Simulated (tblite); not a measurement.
## Run report: C6H5F3O, molecular dynamics

System: C6H5F3O.
Method: GFN2-xTB Langevin dynamics, gas phase (tblite 0.8.0).

It belongs to a series of runs on one base structure; here: constitutional isomer.

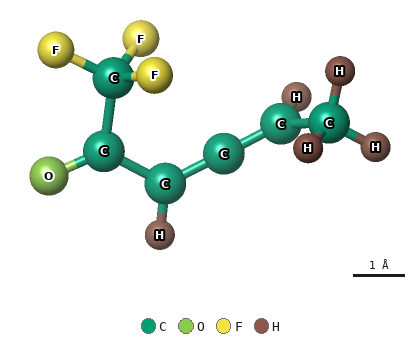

The input geometry (ball-and-stick view, seen at a tilt). Bond lengths as drawn: C–C 1.29 to 1.56 Å, C–F 1.33 to 1.35 Å, C–H 1.08 to 1.09 Å and C–O 1.20 Å.

Input file:
```
{"job": {"kind": "md", "xc": "GFN2-xTB", "basis": "xTB", "temperature": 300, "steps": 2000, "every": 50}, "charge": 0, "multiplicity": 1}
C     -2.232873    -0.544122     0.999075
C     -1.141704    -1.128146     0.157196
C     -0.422526    -0.471717    -0.688136
C      0.318166     0.203617    -1.537928
C      1.564074     0.852333    -1.175759
O      2.289261     1.462882    -1.916822
C      1.934734     0.720220     0.333688
F      0.998544     1.278943     1.122098
F      3.092951     1.309563     0.619011
F      2.037994    -0.564745     0.717481
H     -2.306424     0.529015     0.850847
H     -2.026789    -0.746749     2.048278
H     -3.182551    -1.010605     0.741145
H     -0.958817    -2.188204     0.284558
H      0.031547     0.305703    -2.576644
```

The first line tells a small driver script what to run in tblite; the rest is the geometry in Å.

Machine: 1 CPU thread, shared host.

Launch command:
```bash
OMP_NUM_THREADS=1 python <driver script> task.json out
```

Log:
```
t/fs     T/K      E/eV
    0.0   239.3   -913.83657
   25.0   124.0   -913.55624
   50.0   208.3   -913.60058
   75.0   193.0   -913.59331
  100.0   165.6   -913.37563
  125.0   226.9   -913.51162
  150.0   181.0   -913.41139
  175.0   257.0   -913.43216
  200.0   357.4   -913.50591
  225.0   336.1   -913.51614
  250.0   276.8   -913.38982
  275.0   271.8   -913.41641
  300.0   225.4   -913.52790
  325.0   316.0   -913.48949
  350.0   298.9   -913.34651
  375.0   210.6   -913.19430
  400.0   359.4   -913.32137
  425.0   303.4   -913.36826
  450.0   248.7   -913.39267
  475.0   219.4   -913.38725
  500.0   251.9   -913.29338
  525.0   286.1   -913.18281
  550.0   336.2   -913.21765
  575.0   302.3   -913.27615
  600.0   201.4   -913.25041
  625.0   313.0   -913.40754
  650.0   360.8   -913.48054
  675.0   314.9   -913.28592
  700.0   361.7   -913.26554
  725.0   362.3   -913.19739
  750.0   360.5   -913.11690
  775.0   382.9   -913.30475
  800.0   344.6   -913.26340
  825.0   355.2   -913.48731
  850.0   305.2   -913.38146
  875.0   353.0   -913.47125
  900.0   324.8   -913.33812
  925.0   347.3   -913.24740
  950.0   335.3   -913.21799
  975.0   339.9   -913.32793
 1000.0   271.7   -913.27597
```

Trajectory as extended XYZ (Å, eV, eV/Å), 14 of the 41 frames kept, from step=0 to step=40:
```
15
Properties=species:S:1:pos:R:3:forces:R:3 step=0 time_fs=0.0 energy=-913.83657 temperature=239.3
C    -2.2329   -0.5441    0.9991    0.0034   0.0019  -0.0018
C    -1.1417   -1.1281    0.1572    0.0018  -0.0020  -0.0020
C    -0.4225   -0.4717   -0.6881   -0.0033   0.0029  -0.0022
C     0.3182    0.2036   -1.5379    0.0013   0.0017  -0.0003
C     1.5641    0.8523   -1.1758   -0.0013   0.0034   0.0018
O     2.2893    1.4629   -1.9168    0.0011  -0.0001   0.0005
C     1.9347    0.7202    0.3337   -0.0049  -0.0026  -0.0001
F     0.9985    1.2789    1.1221   -0.0007  -0.0051  -0.0029
F     3.0930    1.3096    0.6190   -0.0094  -0.0011   0.0028
F     2.0380   -0.5647    0.7175    0.0061  -0.0011  -0.0051
H    -2.3064    0.5290    0.8508   -0.0010   0.0010  -0.0015
H    -2.0268   -0.7467    2.0483    0.0008   0.0048  -0.0017
H    -3.1826   -1.0106    0.7411    0.0011  -0.0003   0.0071
H    -0.9588   -2.1882    0.2846    0.0003  -0.0014   0.0017
H     0.0315    0.3057   -2.5766    0.0047  -0.0019   0.0035
15
Properties=species:S:1:pos:R:3:forces:R:3 step=3 time_fs=75.0 energy=-913.59331 temperature=193.0
C    -2.4038   -0.7041    0.9376    0.4602   0.4735   0.1784
C    -1.2524   -1.0857    0.0022   -0.7135   0.6783   0.4273
C    -0.6498   -0.2780   -0.8095   -0.1461  -0.3503   0.0025
C     0.1160    0.4350   -1.5994    0.6801   0.2542   0.2016
C     1.4291    0.8754   -1.1719    1.0064   0.1254   0.9945
O     2.3244    1.2499   -1.8846   -0.2815   0.1291  -0.2679
C     1.8296    0.7058    0.3717   -0.4009   0.4004  -0.2174
F     0.9071    1.1937    1.2348    0.1388  -0.1142  -0.2879
F     2.9904    1.3057    0.6762   -0.4158  -0.1046  -0.2938
F     1.9771   -0.5876    0.6573   -0.0337  -0.3713   0.1113
H    -2.7191    0.3695    0.8351    0.6263  -0.9831   0.0869
H    -2.0814   -0.9043    1.9930   -0.3593   0.2163  -0.9470
H    -3.2870   -1.3006    0.7064    0.2072  -0.1336   0.0788
H    -0.9153   -2.1161    0.0385   -0.1835   0.0471  -0.0077
H     0.0028    0.6866   -2.6427   -0.5847  -0.2671  -0.0596
15
Properties=species:S:1:pos:R:3:forces:R:3 step=6 time_fs=150.0 energy=-913.41139 temperature=181.0
C    -2.4942   -0.6376    1.0388   -0.6412   1.9092  -0.8018
C    -1.4247   -0.9524    0.0065   -1.2286  -0.2568   1.5679
C    -0.7213   -0.1728   -0.7174   -0.0056   0.3850  -0.2076
C     0.0179    0.5362   -1.5263    1.5536   0.2005  -0.1762
C     1.4368    0.8585   -1.1759   -0.8494   0.2536  -0.5946
O     2.3274    1.1764   -1.9379   -1.0002  -0.3363   1.0382
C     1.6699    0.6759    0.3677    0.1742  -1.8861  -1.0627
F     0.7558    1.1719    1.1686   -0.5695   0.2658   0.2305
F     2.8280    1.1125    0.7358    1.3831   0.8461   0.4989
F     1.7335   -0.6987    0.6244   -0.3786   0.7683  -0.1291
H    -2.7615    0.4838    0.9320    0.0389  -1.8300   0.0885
H    -2.1866   -0.7516    2.0545    0.8470  -0.1149   0.5399
H    -3.3828   -1.2948    0.9935    0.4287   0.5017  -0.6398
H    -1.2020   -1.9902   -0.0205    0.1869  -0.8341  -0.2374
H    -0.2947    0.7299   -2.5387    0.0609   0.1280  -0.1146
15
Properties=species:S:1:pos:R:3:forces:R:3 step=9 time_fs=225.0 energy=-913.51614 temperature=336.1
C    -2.4815   -0.5686    0.6839   -1.7236   0.1898   0.5937
C    -1.5337   -1.1014   -0.3120    0.3932  -0.4783  -0.3345
C    -0.7168   -0.3649   -0.9843    0.2942   0.4371   0.0169
C     0.1104    0.4348   -1.6249   -1.0083   0.5793  -1.4395
C     1.3778    0.8913   -1.1448    1.0000   0.2740   0.0685
O     2.2676    1.4675   -1.7464   -1.1911  -0.6121   0.7398
C     1.5776    0.5316    0.3683    0.4926   0.5268   1.2769
F     0.5636    0.9747    1.2413    1.2856  -0.4260  -1.3183
F     2.7470    1.0435    0.8069   -0.6571   0.3214   0.0034
F     1.7199   -0.7732    0.6108   -0.5498  -0.2416  -0.2776
H    -2.5156    0.5094    0.8001    0.7650   0.1857  -0.1463
H    -2.3344   -1.0077    1.6653    0.3476  -0.1135   0.0770
H    -3.5454   -0.7733    0.4596    0.4244  -0.4702  -0.3572
H    -1.4643   -2.1857   -0.4764   -0.2664   0.4165   0.2347
H    -0.2048    0.8751   -2.6122    0.3938  -0.5889   0.8622
15
Properties=species:S:1:pos:R:3:forces:R:3 step=12 time_fs=300.0 energy=-913.52790 temperature=225.4
C    -2.7127   -0.8507    0.2210   -0.6482  -0.3821   1.4712
C    -1.5450   -1.1445   -0.6272    0.5715  -0.0176  -0.0944
C    -0.6849   -0.3273   -1.1317    0.5586   0.8542  -0.8014
C     0.2129    0.4729   -1.7256   -2.3130  -1.3986   0.8233
C     1.3454    0.9391   -1.0326    1.5840   0.4104   0.0047
O     2.1874    1.6187   -1.5733    0.3178   0.3107   0.2134
C     1.6116    0.4941    0.4566   -0.1556   0.1860  -1.4511
F     0.5475    0.6683    1.2067   -0.8976   0.4663   0.9168
F     2.6208    1.1997    0.9473    0.1043  -0.2595   0.3019
F     1.8616   -0.8164    0.5257    0.5365  -0.3392   0.0268
H    -2.7367    0.1656    0.5726   -0.2199   0.7017  -0.6115
H    -2.5751   -1.3642    1.1969   -0.1492  -0.3504  -0.6126
H    -3.6855   -1.1743   -0.2034    0.7413   0.2688   0.1217
H    -1.2825   -2.1866   -0.6936   -0.0800  -0.3921  -0.2040
H     0.0708    0.8399   -2.7284    0.0496  -0.0586  -0.1049
15
Properties=species:S:1:pos:R:3:forces:R:3 step=15 time_fs=375.0 energy=-913.19430 temperature=210.6
C    -2.7629   -0.7842    0.2691    0.2400   0.4619  -0.1622
C    -1.4319   -1.1251   -0.3622    0.2511   2.3664  -0.3921
C    -0.6538   -0.2626   -0.9869   -0.8921  -1.7565   0.8092
C     0.2670    0.4352   -1.6375   -2.6853  -1.3688  -0.6040
C     1.4679    0.8425   -1.0665    1.8349   2.0279  -1.9352
O     2.3392    1.3510   -1.7732   -0.2290  -0.3532   1.2396
C     1.6932    0.5023    0.3672   -0.4809  -1.2148   2.2463
F     0.4919    0.3569    1.1160    1.7989   1.0990  -0.4882
F     2.5701    1.2670    1.0491   -1.0422  -0.5931  -0.4908
F     2.1427   -0.7784    0.4061    0.3480   0.3320   0.0222
H    -2.9371    0.3028    0.3152    0.3258  -0.4621   0.2756
H    -2.8715   -1.2711    1.2379    0.1707   0.2910  -0.0274
H    -3.5487   -1.1610   -0.3585   -0.3840  -0.3877  -0.3914
H    -1.0931   -2.1074   -0.1583    0.2656  -0.7338  -0.2676
H     0.0856    0.5350   -2.7081    0.4785   0.2919   0.1663
15
Properties=species:S:1:pos:R:3:forces:R:3 step=18 time_fs=450.0 energy=-913.39267 temperature=248.7
C    -2.7802   -0.4896    0.3849   -0.5437   1.4847  -1.0647
C    -1.7372   -1.1230   -0.4654    0.3436   1.0278  -0.4031
C    -0.7942   -0.4583   -1.0332    1.6151   1.0240   0.1500
C     0.1882    0.2804   -1.5578   -1.6197  -0.3500   0.6365
C     1.4157    0.7778   -0.9743    0.6394  -0.3555  -0.6230
O     2.2977    1.3221   -1.6093   -0.6056  -0.0383   0.4891
C     1.7029    0.4368    0.5175   -0.5436  -0.2867   0.3022
F     0.6199    0.2938    1.3096   -0.3932   0.3107  -0.2013
F     2.4736    1.3251    1.1199    0.2783   0.3690  -0.0451
F     2.3054   -0.7487    0.6141    0.4517  -0.4210  -0.2696
H    -2.3878    0.4491    0.8198   -0.0573  -0.8547   0.3130
H    -3.0820   -1.2606    1.0438   -0.4755  -0.0932   1.0229
H    -3.6673   -0.1027   -0.1965    0.7178  -0.8077   0.2611
H    -1.7261   -2.1535   -0.6540   -0.3835  -1.2991   0.0110
H    -0.1061    0.6562   -2.5187    0.5762   0.2899  -0.5788
15
Properties=species:S:1:pos:R:3:forces:R:3 step=22 time_fs=550.0 energy=-913.21765 temperature=336.2
C    -3.0375   -0.1677    0.3571    0.6934   2.0242   1.2055
C    -1.9061   -0.7961   -0.3112   -0.9210  -2.7855  -0.1809
C    -0.8754   -0.2984   -0.8453    1.3849   1.7426  -0.9256
C     0.0580    0.4282   -1.4353   -0.7767  -0.5980  -0.1796
C     1.3359    0.8216   -0.9718    1.7706  -0.2706  -1.2392
O     2.1141    1.3109   -1.7894   -0.1890  -0.2206   1.5813
C     1.7441    0.5756    0.5093   -0.5292  -0.0654  -0.0971
F     0.5900    0.5429    1.2526    0.9472  -0.1782  -0.0252
F     2.4494    1.6164    0.8818    0.3338   0.8150   0.6792
F     2.5066   -0.4971    0.8389   -0.8787   0.2570  -0.4834
H    -2.9017    0.9116    0.2967    0.0704   0.3096   0.0419
H    -2.9797   -0.3889    1.4245   -0.3903  -0.3235  -0.1143
H    -3.9834   -0.3303   -0.0735   -0.9714  -0.8608  -0.3646
H    -2.0080   -1.8969   -0.3743    0.1817   0.3668   0.1320
H     0.0506    0.7091   -2.4861   -0.7257  -0.2125  -0.0302
15
Properties=species:S:1:pos:R:3:forces:R:3 step=25 time_fs=625.0 energy=-913.40754 temperature=313.0
C    -3.0040    0.0869    0.4234    0.4998   0.5172  -0.0149
C    -1.6512   -0.4829    0.0775    0.1369   0.5282  -1.4577
C    -0.8566   -0.0060   -0.8589   -1.5204  -0.9641   2.1757
C     0.0809    0.4063   -1.6557    0.1232  -0.3660  -0.7501
C     1.3284    0.9833   -1.2388    0.7110   0.0070   0.3927
O     2.2225    1.3171   -1.9712   -0.0687   0.1851   0.0957
C     1.6298    0.9166    0.3167    2.0354   0.4496  -0.4527
F     0.6292    0.8972    1.1408   -1.0596  -0.6477   0.6147
F     2.3641    1.9745    0.7737   -0.0208  -0.4198  -0.7177
F     2.4456   -0.1910    0.5097   -1.0257   0.7986   0.0103
H    -3.1142    1.0925    0.0299    0.1832   0.1279  -0.1495
H    -3.1983    0.1618    1.4842    0.2625  -0.2714   0.2909
H    -3.7845   -0.5007   -0.0171   -0.3204  -0.5311  -0.2079
H    -1.4026   -1.4827    0.4213   -0.1307   0.1562   0.1892
H    -0.0081    0.1146   -2.7011    0.1943   0.4302  -0.0188
15
Properties=species:S:1:pos:R:3:forces:R:3 step=28 time_fs=700.0 energy=-913.26554 temperature=361.7
C    -2.7162    0.0077    0.8532    0.0395  -0.9998   1.2022
C    -1.7588   -0.7788    0.0139   -0.5692  -0.1935   0.7762
C    -0.9317   -0.0873   -0.6690    2.3475   0.3429  -2.2042
C    -0.0957    0.4392   -1.5643    0.9346   0.2963   0.1602
C     1.2848    1.0206   -1.3450   -2.3124  -0.9842   0.5037
O     2.0592    1.4344   -2.1524    0.0005   0.0073  -0.7108
C     1.7039    1.0910    0.1269   -0.3567  -0.4221   0.6579
F     0.7504    1.3955    1.0450   -0.0312  -0.6551  -0.3849
F     2.5581    2.0759    0.2514    1.1829   0.2357   0.3244
F     2.2580   -0.1155    0.4764   -0.2530   0.9849   0.1153
H    -3.1770    0.6801    0.2027   -0.7445   1.4374  -0.6359
H    -2.2453    0.5011    1.7082    0.2340   0.1322  -0.4265
H    -3.4839   -0.5996    1.2971   -0.3463  -0.5532   0.0214
H    -1.8069   -1.8648   -0.0194    0.2249   0.3060   0.2007
H    -0.3381    0.5063   -2.6287   -0.3508   0.0651   0.4003
15
Properties=species:S:1:pos:R:3:forces:R:3 step=31 time_fs=775.0 energy=-913.30475 temperature=382.9
C    -2.4601   -0.0496    1.3524   -0.0317   1.3447  -1.6507
C    -1.3434   -0.7690    0.5819   -0.6820   1.2421  -0.0473
C    -0.6407   -0.3686   -0.4353   -2.2138  -0.7740   1.6794
C    -0.1527    0.1143   -1.5300    1.7778   0.1744   0.7068
C     1.1606    0.7348   -1.4416   -0.3739  -0.1517   0.2900
O     1.7077    1.2213   -2.3824    0.9356   0.3757  -0.4395
C     1.7767    0.8899    0.0243   -0.7400   1.2550  -1.4529
F     0.8475    1.4996    0.7728   -0.5102  -0.1079   0.6449
F     2.7409    1.8022   -0.0644    0.8287  -0.1305   0.1014
F     2.2029   -0.1730    0.6627    0.1725  -0.5171   0.1117
H    -3.3476    0.0754    0.6526    1.0321  -0.0234   0.8305
H    -2.1369    0.9525    1.7022   -0.1312  -0.4708  -0.5051
H    -2.7853   -0.5663    2.2206   -0.0653  -0.7297   0.4497
H    -1.2181   -1.7137    1.0073    0.6103  -1.3723   0.2808
H    -0.4869   -0.0755   -2.5036   -0.6088  -0.1145  -0.9999
15
Properties=species:S:1:pos:R:3:forces:R:3 step=34 time_fs=850.0 energy=-913.38146 temperature=305.2
C    -2.0780    0.2764    1.5813    1.1500   1.5123  -1.2315
C    -1.2512   -0.7255    0.8389   -0.6153   0.3898   0.2732
C    -0.6828   -0.5666   -0.2873    0.3525   0.9511  -1.2977
C    -0.0888   -0.2348   -1.4069    0.7673   0.3845   0.3792
C     1.1520    0.5239   -1.5046   -0.0328  -0.1851   0.4797
O     1.7256    0.7538   -2.5334    0.2050   0.2693   0.0682
C     1.7203    0.9790   -0.1190    0.5745  -0.2250   1.7734
F     0.8413    1.5895    0.7212   -0.2682  -0.6083  -0.5979
F     2.7481    1.8368   -0.0769   -0.0091  -0.5945  -0.7736
F     2.1463   -0.1628    0.5865   -0.4859   1.1571  -0.8701
H    -2.4195    1.0800    0.8579   -0.1113  -1.1221   0.7771
H    -1.3219    0.8291    2.1768   -0.6942  -0.4306   0.3088
H    -2.8595   -0.1866    2.1439   -0.2609   0.0764   0.2614
H    -1.0238   -1.6675    1.2272    0.0067  -1.2511   1.2486
H    -0.4180   -0.5329   -2.3634   -0.5783  -0.3239  -0.7989
15
Properties=species:S:1:pos:R:3:forces:R:3 step=37 time_fs=925.0 energy=-913.24740 temperature=347.3
C    -1.8761    0.2995    1.7123   -0.0557   0.3884  -0.5962
C    -1.1640   -0.8024    0.9297    0.2169   1.7330  -1.1280
C    -0.6032   -0.4409   -0.1985   -0.2865  -0.9162   1.4360
C    -0.0851   -0.1243   -1.3589    0.1002   0.5241  -0.2934
C     1.2311    0.4836   -1.5525    0.5112  -0.6272  -0.3773
O     1.8861    0.6320   -2.5775   -1.3191  -0.1031   1.9834
C     1.8032    0.8878   -0.1151    0.0533   0.7765  -2.2340
F     0.9979    1.6868    0.5507   -1.5539   0.2050   0.8586
F     2.8390    1.6637   -0.3109    1.9489   0.6812  -0.3825
F     2.1815   -0.0954    0.6465    0.0603  -1.2403   0.7629
H    -1.8389    1.2559    1.0704    0.2745  -1.2191   1.3863
H    -1.3251    0.3626    2.7054   -1.1074   0.3179  -1.2233
H    -2.9741    0.0753    1.7880    1.1358  -0.0145   0.4143
H    -1.0912   -1.7780    1.3457    0.0095  -0.4032   0.1366
H    -0.7481   -0.2205   -2.1914    0.0119  -0.1025  -0.7434
15
Properties=species:S:1:pos:R:3:forces:R:3 step=40 time_fs=1000.0 energy=-913.27597 temperature=271.7
C    -1.9985    0.1936    1.7689   -1.0739   0.1036  -0.7509
C    -0.9552   -0.5328    0.9424   -0.1168  -0.7525   0.7984
C    -0.4410   -0.3107   -0.2297   -1.5545  -1.1431   2.0203
C     0.0789   -0.3578   -1.4272   -0.8899   0.2765   0.0500
C     1.2606    0.3574   -1.6181    2.8326   1.1149  -2.0126
O     1.8736    0.5012   -2.6730   -0.7187  -0.0989   1.0218
C     1.9269    0.9251   -0.3357   -0.1104   1.1864   0.9695
F     1.0609    1.7479    0.4106    1.0294  -0.9129  -0.8285
F     3.0203    1.7016   -0.5760   -1.0719  -1.0159   0.2702
F     2.2661   -0.0950    0.4834    0.0974   0.6684  -0.2387
H    -1.6051    1.1671    2.0607   -0.1300  -0.1237   0.1637
H    -2.3290   -0.4045    2.6601    0.5288   0.6629  -0.9261
H    -2.9152    0.3772    1.1225    1.0055  -0.1350   0.7600
H    -0.6448   -1.4004    1.5842    0.2649   0.5604  -1.1637
H    -0.4364   -0.7006   -2.3021   -0.0926  -0.3911  -0.1334
```

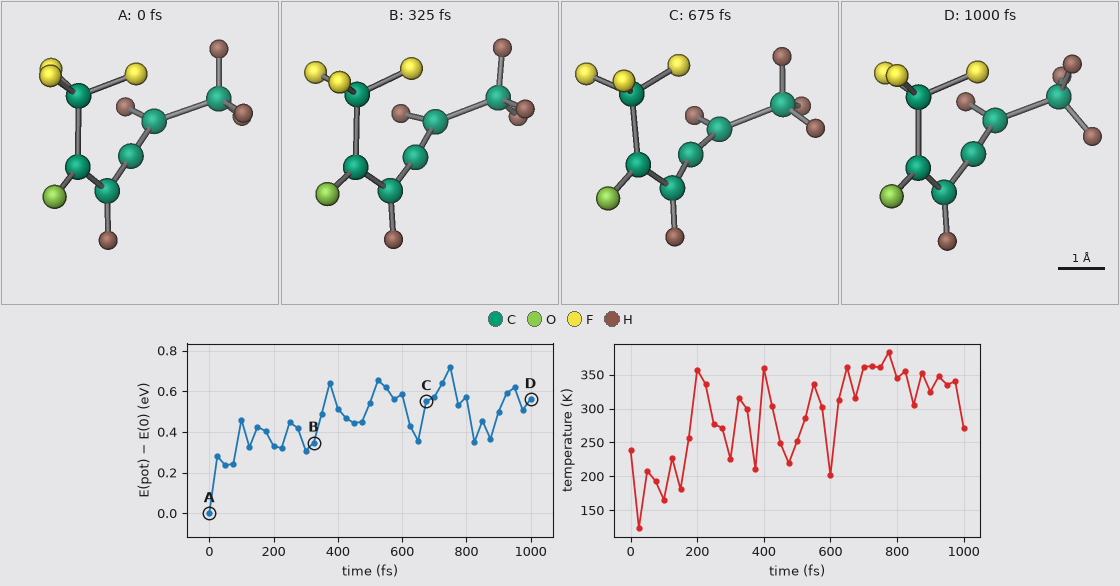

Frames of the molecular dynamics (ball-and-stick, seen at a tilt) above the curves, on which the letters mark them. The trajectory kept here has 41 frames over 1000 fs. The temperature starts at 239 K, ranges from 124 to 383 K and averages 324 K over the second half. The potential energy ends 0.561 eV above its first value. After an unweighted best fit of the last frame on the first, the root-mean-square displacement is 0.50 Å, and H12 has moved furthest (1.14 Å).

Results in brief:

| quantity | value |
| --- | --- |
| outcome | finished |
| mean temperature over the second half | 324 K |
| trajectory | 41 frames kept, 1000 fs |
| wall time | 42 s |
| peak memory | 0.18 GiB |

Hardware used: one thread of Intel Xeon at 2.5 GHz. The machine was shared with other jobs.
